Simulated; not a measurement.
# Run report: CH3Cl2Si, geometry relaxation

- system: CH3Cl2Si, multiplicity 2, SMILES [CH2][SiH](Cl)Cl
- method: HF/STO-3G, UHF

The geometry comes from this level: PBE0-D4/def2-TZVP. Figures and captions count atoms from 1; the log counts them from 0 in places.

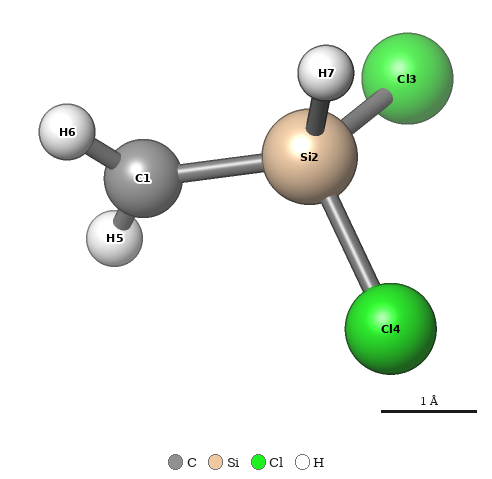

Figure 1. The structure as given in the input (ball-and-stick view, seen at a tilt; atoms are numbered from 1 in the order of the input). Bond lengths as drawn: Cl–Si 2.05 Å, C–H 1.08 to 1.09 Å, C–Si 1.82 Å and H–Si 1.48 Å.

Input file:
```yaml
crystal:
  periodic: [false, false, false]
  atoms:
    - {symbol: C, position_ang: [-0.692700, 0.892600, 0.197500]}
    - {symbol: Si, position_ang: [0.466300, -0.499500, -0.003900]}
    - {symbol: Cl, position_ang: [1.593800, -0.235400, -1.694300]}
    - {symbol: Cl, position_ang: [-0.574000, -2.252500, -0.209200]}
    - {symbol: H, position_ang: [-1.447700, 1.127200, -0.545500]}
    - {symbol: H, position_ang: [-0.668800, 1.540600, 1.067500]}
    - {symbol: H, position_ang: [1.384500, -0.641000, 1.142000]}
basis:
  gaussian:
    orbitals: STO-3G
magnetization:
  spin_polarized: true
  initial_magnetization: 1
hamiltonian:
  xc: hf
relax:
  f_tol: 0.002
output: {orbitals: {seedname: orbitals}}
```

Run on 1 thread of Intel Xeon (Granite Rapids), 16 GiB of memory available, shared host.

Launched with:
```bash
dft run molecule.yaml --threads 1 --pin off --max-ram 3480MiB --events-out events.jsonl --progress --plain --runs-dir runs
```

Output:
```
The last accepted step is kept in runs//last_step.txt (removed where the run ends without a failure and the disk answers)
Functional definition: HF
  name "HF"
  exchange = exact_x
  correlation = 0
446 factors; integrals over basis functions are off by at most 7.6e-6 eV
mean field evaluation 1: about -33576.2869 eV, gradient 1.4e1 eV
mean field evaluation 2: about -33576.3279 eV, gradient 1.4e1 eV
mean field evaluation 4: about -33578.4389 eV, gradient 1.2e0 eV
mean field evaluation 8: about -33578.4632 eV, gradient 1.0e-2 eV
mean field -33578.46316304 eV, -1233.9857609421 hartree, gradient 3.1e-5 eV, S^2 0.766052; 0 other end points of the search recorded, 0 dependent functions left out
the calculation of the forces begins
reference -33578.46316304 eV, -1233.9857609421 hartree; 29, 28 occupied and 6, 7 virtual orbitals, 446 factors
relax step   1: F+E_penalty+E_count = -33578.46316304 eV  Δ(F+E_penalty+E_count) = +0.000e0 eV  max|allowed force component| = 1.962e0 eV/Å  Δτ_max = 0.0000 Å  (29 SCF iters, accepted)
these checks for a lower state are left out or cut short: starts, cluster_reference, orbital_swaps, neighbouring_geometries, increment
446 factors; integrals over basis functions are off by at most 7.3e-6 eV
mean field -33578.52687718 eV, -1233.9881023936 hartree, gradient 2.9e-5 eV, S^2 0.766122; 0 other end points of the search recorded, 0 dependent functions left out
the calculation of the forces begins
reference -33578.52687718 eV, -1233.9881023936 hartree; 29, 28 occupied and 6, 7 virtual orbitals, 446 factors
relax step   2: F+E_penalty+E_count = -33578.52687718 eV  Δ(F+E_penalty+E_count) = -6.371e-2 eV  max|allowed force component| = 3.840e-1 eV/Å  Δτ_max = 0.0521 Å  (23 SCF iters, accepted)
these checks for a lower state are left out or cut short: starts, cluster_reference, orbital_swaps, neighbouring_geometries, increment
446 factors; integrals over basis functions are off by at most 7.3e-6 eV
mean field evaluation 16: about -33578.4889 eV, gradient 5.7e-1 eV
mean field -33578.53561929 eV, -1233.9884236600 hartree, gradient 3.0e-5 eV, S^2 0.766103; 0 other end points of the search recorded, 0 dependent functions left out
the calculation of the forces begins
reference -33578.53561929 eV, -1233.9884236600 hartree; 29, 28 occupied and 6, 7 virtual orbitals, 446 factors
relax step   3: F+E_penalty+E_count = -33578.53561929 eV  Δ(F+E_penalty+E_count) = -8.742e-3 eV  max|allowed force component| = 1.077e-1 eV/Å  Δτ_max = 0.0258 Å  (22 SCF iters, accepted)
these checks for a lower state are left out or cut short: starts, cluster_reference, orbital_swaps, neighbouring_geometries, increment
446 factors; integrals over basis functions are off by at most 7.4e-6 eV
mean field -33578.53600793 eV, -1233.9884379423 hartree, gradient 3.0e-5 eV, S^2 0.766101; 0 other end points of the search recorded, 0 dependent functions left out
the calculation of the forces begins
reference -33578.53600793 eV, -1233.9884379423 hartree; 29, 28 occupied and 6, 7 virtual orbitals, 446 factors
relax step   4: F+E_penalty+E_count = -33578.53600793 eV  Δ(F+E_penalty+E_count) = -3.886e-4 eV  max|allowed force component| = 1.392e-2 eV/Å  Δτ_max = 0.0046 Å  (23 SCF iters, accepted)
these checks for a lower state are left out or cut short: starts, cluster_reference, orbital_swaps, neighbouring_geometries, increment
446 factors; integrals over basis functions are off by at most 7.4e-6 eV
mean field -33578.53601781 eV, -1233.9884383053 hartree, gradient 3.0e-5 eV, S^2 0.766111; 0 other end points of the search recorded, 0 dependent functions left out
the calculation of the forces begins
reference -33578.53601781 eV, -1233.9884383053 hartree; 29, 28 occupied and 6, 7 virtual orbitals, 446 factors
relax step   5: F+E_penalty+E_count = -33578.53601781 eV  Δ(F+E_penalty+E_count) = -9.876e-6 eV  max|allowed force component| = 3.513e-3 eV/Å  Δτ_max = 0.0012 Å  (25 SCF iters, accepted)
these checks for a lower state are left out or cut short: starts, cluster_reference, orbital_swaps, neighbouring_geometries, increment
446 factors; integrals over basis functions are off by at most 7.4e-6 eV
mean field evaluation 32: about -33578.4916 eV, gradient 3.3e-5 eV
mean field -33578.53601825 eV, -1233.9884383215 hartree, gradient 3.0e-5 eV, S^2 0.766114; 0 other end points of the search recorded, 0 dependent functions left out
the calculation of the forces begins
reference -33578.53601825 eV, -1233.9884383215 hartree; 29, 28 occupied and 6, 7 virtual orbitals, 446 factors
relax step   6: F+E_penalty+E_count = -33578.53601825 eV  Δ(F+E_penalty+E_count) = -4.416e-7 eV  max|allowed force component| = 7.111e-4 eV/Å  Δτ_max = 0.0002 Å  (25 SCF iters, accepted)
```

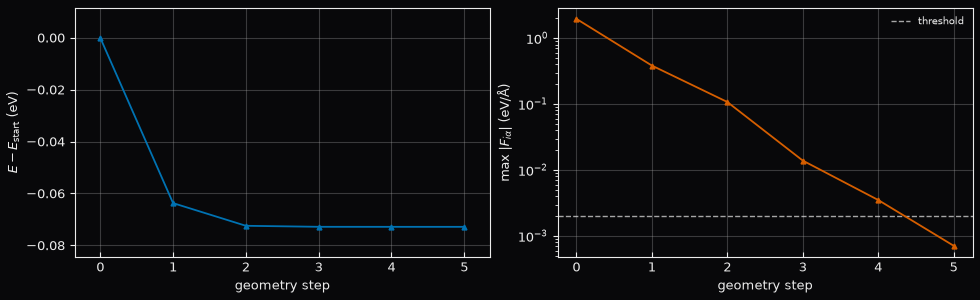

Figure 2. Progress of the relaxation, step by step (the first geometry is step 0 here and step 1 in the log).

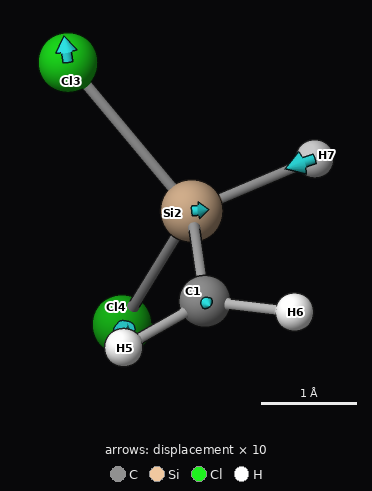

Figure 3. The starting structure with the displacements as teal arrows, magnified 10 times (ball-and-stick view, seen at an oblique angle). The two geometries are laid on each other by the best rigid fit. Over 5 geometry steps the energy falls by 0.073 eV. The largest force component goes from 2 to 0.00071 eV/Å. H7 moves most after the best rigid fit: 0.035 Å. By element the largest moves are H 0.035 Å, Cl 0.031 Å, Si 0.019 Å, C 0.011 Å. Among the contacts that change: Si2–H7 1.475 → 1.425 Å, Si2–Cl3 2.049 → 2.085 Å, C1–Si2 1.823 → 1.829 Å, C1–H5 1.085 → 1.080 Å. (Atoms are counted from 1 in the order of the input.)

```
446 factors; integrals over basis functions are off by at most 7.4e-6 eV
mean field -33578.53601825 eV, -1233.9884383215 hartree, gradient 3.0e-5 eV, S^2 0.766114; 1 other end points of the search recorded, 0 dependent functions left out
the calculation of the forces begins
reference -33578.53601825 eV, -1233.9884383215 hartree; 29, 28 occupied and 6, 7 virtual orbitals, 446 factors
Total energy: -33578.53601825 eV, -1233.9884383215 hartree
Atom 0 at    -0.697498     0.900522     0.203178 Å, force    -0.000246     0.000711    -0.000208 eV/Å
Atom 1 at     0.471997    -0.493373     0.013348 Å, force    -0.000239    -0.000146    -0.000044 eV/Å
Atom 2 at     1.619695    -0.228003    -1.706823 Å, force    -0.000111    -0.000007     0.000089 eV/Å
Atom 3 at    -0.582327    -2.279484    -0.196665 Å, force    -0.000044    -0.000357    -0.000147 eV/Å
Atom 4 at    -1.444699     1.129357    -0.542307 Å, force     0.000143    -0.000198    -0.000167 eV/Å
Atom 5 at    -0.670908     1.544622     1.070047 Å, force     0.000234    -0.000227     0.000312 eV/Å
Atom 6 at     1.365141    -0.641641     1.113322 Å, force     0.000264     0.000224     0.000165 eV/Å
Dipole moment:    -0.084176     0.489048     0.540731 e Å
```

Trajectory as extended XYZ (Å, eV, eV/Å), 6 frames, from step=1 to step=6:
```
7
Properties=species:S:1:pos:R:3:forces:R:3 step=1 energy=-33578.46316
C    -0.6927    0.8926    0.1975   -0.3524   0.3883   0.0163
Si    0.4663   -0.4995   -0.0039    0.9485   0.4338   1.9618
Cl    1.5938   -0.2354   -1.6943    0.5537   0.1392  -0.7955
Cl   -0.5740   -2.2525   -0.2092   -0.4988  -0.8433  -0.0743
H    -1.4477    1.1272   -0.5455    0.1589  -0.0588   0.1424
H    -0.6688    1.5406    1.0675    0.0315  -0.1605  -0.1648
H     1.3845   -0.6410    1.1420   -0.8415   0.1012  -1.0860
7
Properties=species:S:1:pos:R:3:forces:R:3 step=2 energy=-33578.52688
C    -0.6961    0.8999    0.2042   -0.0679   0.0365  -0.0503
Si    0.4715   -0.4938    0.0115   -0.0244  -0.2560  -0.3738
Cl    1.6364   -0.2167   -1.7165   -0.2729  -0.0995   0.3492
Cl   -0.5948   -2.2947   -0.1868    0.2462   0.3840  -0.0063
H    -1.4452    1.1309   -0.5392    0.0128  -0.0160  -0.0031
H    -0.6710    1.5454    1.0700    0.0288  -0.0175   0.0173
H     1.3606   -0.6389    1.1108    0.0773  -0.0314   0.0670
7
Properties=species:S:1:pos:R:3:forces:R:3 step=3 energy=-33578.53562
C    -0.6979    0.9016    0.2035   -0.0131   0.0295   0.0218
Si    0.4724   -0.4911    0.0171    0.0037  -0.0834  -0.1077
Cl    1.6181   -0.2328   -1.7080   -0.0156   0.0158   0.0444
Cl   -0.5798   -2.2800   -0.2014    0.0123   0.0420   0.0269
H    -1.4458    1.1302   -0.5415    0.0092  -0.0140  -0.0061
H    -0.6727    1.5468    1.0697    0.0039  -0.0016   0.0033
H     1.3672   -0.6428    1.1147   -0.0003   0.0117   0.0173
7
Properties=species:S:1:pos:R:3:forces:R:3 step=4 energy=-33578.53601
C    -0.6971    0.9003    0.2034   -0.0130   0.0139  -0.0013
Si    0.4720   -0.4933    0.0133    0.0119  -0.0092   0.0066
Cl    1.6194   -0.2285   -1.7072    0.0008   0.0015   0.0025
Cl   -0.5823   -2.2794   -0.1976    0.0002   0.0004   0.0024
H    -1.4446    1.1289   -0.5420    0.0009  -0.0004   0.0006
H    -0.6708    1.5449    1.0700    0.0025  -0.0042  -0.0017
H     1.3648   -0.6409    1.1141   -0.0034  -0.0021  -0.0091
7
Properties=species:S:1:pos:R:3:forces:R:3 step=5 energy=-33578.53602
C    -0.6974    0.9006    0.2031   -0.0035   0.0032   0.0003
Si    0.4719   -0.4934    0.0134    0.0030  -0.0021   0.0004
Cl    1.6197   -0.2279   -1.7067    0.0000  -0.0001  -0.0009
Cl   -0.5824   -2.2795   -0.1967   -0.0001   0.0000  -0.0001
H    -1.4448    1.1292   -0.5422    0.0005  -0.0005  -0.0004
H    -0.6709    1.5447    1.0700    0.0009  -0.0006   0.0005
H     1.3652   -0.6417    1.1132   -0.0008   0.0002   0.0002
7
Properties=species:S:1:pos:R:3:forces:R:3 step=6 energy=-33578.53602
C    -0.6975    0.9005    0.2032   -0.0002   0.0007  -0.0002
Si    0.4720   -0.4934    0.0133   -0.0002  -0.0001   0.0000
Cl    1.6197   -0.2280   -1.7068   -0.0001   0.0000   0.0001
Cl   -0.5823   -2.2795   -0.1967    0.0000  -0.0004  -0.0001
H    -1.4447    1.1294   -0.5423    0.0001  -0.0002  -0.0002
H    -0.6709    1.5446    1.0700    0.0002  -0.0002   0.0003
H     1.3651   -0.6416    1.1133    0.0003   0.0002   0.0002
```

Results in brief:

| quantity | value |
| --- | --- |
| outcome | converged |
| total energy | −1233.988438 hartree |
| basis functions | 35 |
| largest force | 0.001 eV/Å |
| ⟨S²⟩ | 0.766 |
| SCF solution under orbital rotations | stable |
| HOMO (either spin) | −10.42 eV |
| LUMO (either spin) | 5.88 eV |
| dipole moment | 3.53 D |
| wall time | 3 s |
| peak memory | 0.12 GiB |
